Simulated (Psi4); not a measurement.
# Single-point calculation of SnNH4F

The run: single-point calculation of SnNH4F, multiplicity 3, SMILES [NH2][SnH2][F]. Method and program: CCSD(T)/def2-SVP, UHF (Psi4 1.11).

The run did not end well. The geometry is that of the parent species in another charge or spin state. The geometry comes from this level: PBE0-D4/def2-TZVP.

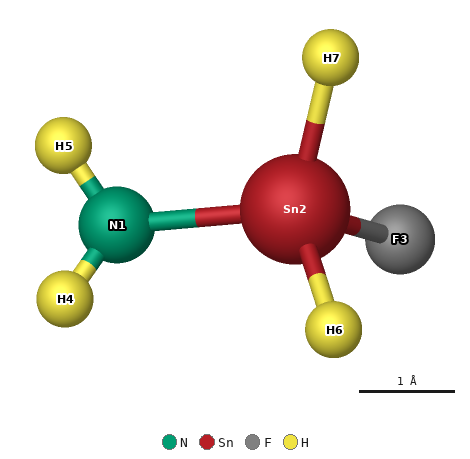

Figure 1. The structure (ball-and-stick view, seen at a tilt; atoms are numbered from 1 in the order of the input). Sticks mark near contacts. Bond lengths as drawn: F–Sn 1.93 Å, H–N 1.01 Å, H–Sn 1.70 Å and N–Sn 1.99 Å.

**Input file (run.py)**
```python
import numpy as np
from ase.calculators.psi4 import Psi4
from ase.io import read

a = read('fh4nsn.xyz')
calc = Psi4(atoms=a, method='ccsd(t)', basis='def2-SVP', memory='2200MB', num_threads=1, charge=0, multiplicity=3, label='calc', reference='uhf')
calc.psi4.set_options({'puream': True, 'e_convergence': 1e-09, 'd_convergence': 1e-08, 'scf_type': 'pk', 'num_frozen_docc': 6, 'maxiter': 100, 'soscf': True, 'soscf_start_convergence': 0.001})
a.calc = calc

print(f'energy: {a.get_potential_energy():.6f} eV')
```

**File fh4nsn.xyz**
```
7
FH4NSn
N     -0.824600     0.088300    -0.943000
Sn     0.497700    -0.065100     0.542900
F      0.233900    -1.827500     1.272400
H     -1.584200     0.741400    -0.829600
H     -0.469500     0.125500    -1.885700
H      0.113100     0.971100     1.833800
H      2.094900    -0.101800    -0.036600
```

Run as:
```bash
python run.py
```

**The program's output**
```
=> Loading Basis Set <=

    Name: DEF2-SVP
    Role: ORBITAL
    Keyword: BASIS

    !!!  WARNING: ECP capability is in beta. Please check occupations closely.  !!!

         ---------------------------------------------------------
                                   SCF
                              UHF Reference
                        1 Threads,   2098 MiB Core
         ---------------------------------------------------------

  ==> Geometry <==

    Molecular point group: c1
    Full point group: C1

    Geometry (in Angstrom), charge = 0, multiplicity = 3:

       Center              X                  Y                   Z               Mass
    ------------   -----------------  -----------------  -----------------  -----------------
         N           -1.160583890846     0.340244838053    -1.421786125407    14.003074004430
         SN           0.161716109154     0.186844838053     0.064113874593   119.902201630000
         F           -0.102083890846    -1.575555161947     0.793613874593    18.998403162730
         H           -1.920183890846     0.993344838053    -1.308386125407     1.007825032230
         H           -0.805483890846     0.377444838053    -2.364486125407     1.007825032230
         H           -0.222883890846     1.223044838053     1.355013874593     1.007825032230
         H            1.758916109154     0.150144838053    -0.515386125407     1.007825032230

  Running in c1 symmetry.

  Rotational constants: A =      0.36173  B =      0.17799  C =      0.12976 [cm^-1]
  Rotational constants: A =  10844.29562  B =   5336.01342  C =   3890.17914 [MHz]
  Nuclear repulsion =  145.283382765587589

  Charge       = 0
  Multiplicity = 3
  Electrons    = 42
  Nalpha       = 22
  Nbeta        = 20

  ==> Algorithm <==

  SCF Algorithm Type is PK.
  DIIS enabled.
  MOM disabled.
  Fractional occupation disabled.
  Guess Type is SAD.
  Energy threshold   = 1.00e-09
  Density threshold  = 1.00e-08
  Integral threshold = 1.00e-12

  ==> Primary Basis <==

  Basis Set: DEF2-SVP
    Blend: DEF2-SVP
    Number of shells: 34
    Number of basis functions: 74
    Number of Cartesian functions: 78
    Spherical Harmonics?: true
    Max angular momentum: 2

  Core potential: DEF2-SVP
    Number of shells: 4
    Number of ECP primitives: 18
    Number of ECP core electrons: 28
    Max angular momentum: 3

  ==> Integral Setup <==

  Using in-core PK algorithm.
   Calculation information:
      Number of atoms:                   7
      Number of AO shells:              34
      Number of primitives:             67
      Number of atomic orbitals:        78
      Number of basis functions:        74

      Integral cutoff                 1.00e-12
      Number of threads:                 1

  Performing in-core PK
  Using 7703400 doubles for integral storage.
  We computed 169035 shell quartets total.
  Whereas there are 177310 unique shell quartets.

  ==> DiskJK: Disk-Based J/K Matrices <==

    J tasked:                  Yes
    K tasked:                  Yes
    wK tasked:                  No
    Memory [MiB]:             1573
    Schwarz Cutoff:          1E-12

  Minimum eigenvalue in the overlap matrix is 2.3444178907E-02.
  Reciprocal condition number of the overlap matrix is 5.0936088160E-03.
    Using symmetric orthogonalization.

  ==> Pre-Iterations <==

  SCF Guess: Superposition of Atomic Densities via on-the-fly atomic UHF (no occupation information).

   -------------------------
    Irrep   Nso     Nmo
   -------------------------
     A         74      74
   -------------------------
    Total      74      74
   -------------------------

  ==> Iterations <==

                        Total Energy        Delta E     RMS |[F,P]|

   @UHF iter SAD:  -367.01073187804775   -3.67011e+02   0.00000e+00
   @UHF iter   1:  -368.90030300106702   -1.88957e+00   9.15394e-03 DIIS/ADIIS
   @UHF iter   2:  -369.02175064397079   -1.21448e-01   6.84471e-03 DIIS/ADIIS
   @UHF iter   3:  -369.12817867358297   -1.06428e-01   8.74248e-04 DIIS/ADIIS
   @UHF iter   4:  -369.13743244444231   -9.25377e-03   5.08653e-04 SOSCF, nmicro=5
Did not take a SOSCF step, using normal convergence methods
   @UHF iter   5:  -362.67319742443385    6.46424e+00   3.52508e-02 DIIS/ADIIS
   @UHF iter   6:  -369.13724990144976   -6.46405e+00   5.30568e-04 DIIS/ADIIS
   @UHF iter   7:  -369.14435508074945   -7.10518e-03   3.74083e-04 SOSCF, nmicro=5
   @UHF iter   8:  -368.89555514864878    2.48800e-01   6.92428e-03 SOSCF, nmicro=5
   @UHF iter   9:  -368.99466717191939   -9.91120e-02   4.28778e-03 DIIS/ADIIS
   @UHF iter  10:  -369.14424550385974   -1.49578e-01   3.73744e-04 DIIS/ADIIS
   @UHF iter  11:  -369.14933206096219   -5.08656e-03   3.16198e-04 SOSCF, nmicro=5
   @UHF iter  12:  -368.96181969851688    1.87512e-01   5.27294e-03 SOSCF, nmicro=5
   @UHF iter  13:  -368.68833888497073    2.73481e-01   9.44017e-03 DIIS/ADIIS
   @UHF iter  14:  -369.14908545691503   -4.60747e-01   3.15348e-04 DIIS/ADIIS
   @UHF iter  15:  -369.15275883161343   -3.67337e-03   2.86256e-04 SOSCF, nmicro=5
Did not take a SOSCF step, using normal convergence methods
   @UHF iter  16:  -362.65373515103130    6.49902e+00   3.62099e-02 DIIS/ADIIS
   @UHF iter  17:  -369.15257821251208   -6.49884e+00   2.85926e-04 DIIS/ADIIS
   @UHF iter  18:  -369.15806086271209   -5.48265e-03   2.24093e-04 SOSCF, nmicro=5
   @UHF iter  19:  -368.75771166682716    4.00349e-01   8.57315e-03 SOSCF, nmicro=5
   @UHF iter  20:  -368.91659037940593   -1.58879e-01   6.25417e-03 DIIS/ADIIS
   @UHF iter  21:  -369.15796071768972   -2.41370e-01   2.23707e-04 DIIS/ADIIS
   @UHF iter  22:  -369.16193464252871   -3.97392e-03   1.52803e-04 SOSCF, nmicro=5
   @UHF iter  23:  -369.13436252361544    2.75721e-02   1.68970e-03 SOSCF, nmicro=5
   @UHF iter  24:  -369.16629427961527   -3.19318e-02   4.58333e-04 DIIS/ADIIS
   @UHF iter  25:  -369.16385503924806    2.43924e-03   2.22539e-04 SOSCF, nmicro=5
[... 65 lines of further cycles ...]
   @UHF iter  91:  -369.16734685559999   -5.92887e-04   2.17449e-04 SOSCF, nmicro=5
   @UHF iter  92:  -369.16611845736691    1.22840e-03   2.75442e-04 SOSCF, nmicro=5
   @UHF iter  93:  -369.16684369099539   -7.25234e-04   5.80972e-05 SOSCF, nmicro=5
   @UHF iter  94:  -369.17058386631948   -3.74018e-03   5.62296e-04 SOSCF, nmicro=5
   @UHF iter  95:  -369.16650126372969    4.08260e-03   3.36212e-04 SOSCF, nmicro=5
   @UHF iter  96:  -369.16845755891671   -1.95630e-03   4.34452e-04 SOSCF, nmicro=5
   @UHF iter  97:  -369.16678326834568    1.67429e-03   2.36663e-04 SOSCF, nmicro=5
   @UHF iter  98:  -369.16800638395284   -1.22312e-03   4.08919e-04 SOSCF, nmicro=5
   @UHF iter  99:  -369.16627363625918    1.73275e-03   3.41683e-04 SOSCF, nmicro=5
   @UHF iter 100:  -369.16710856409287   -8.34928e-04   7.79320e-05 SOSCF, nmicro=5

PsiException: Could not converge SCF iterations in 100 iterations.

  Failed to converge.
```

**Standard output**
```
psi4.driver.p4util.exceptions.SCFConvergenceError: Could not converge SCF iterations in 100 iterations.
```

**Outcome**

- outcome: not converged
- hardware: 1 thread of Intel Xeon (Sapphire Rapids), 32 GiB of memory available, shared host
- wall time: 31 s
- peak memory: 0.26 GiB

**Diagnosis**

The run did not converge: “psi4.driver.p4util.exceptions.SCFConvergenceError: Could not converge SCF iterations in 100 iterations.” Its last values are not results.
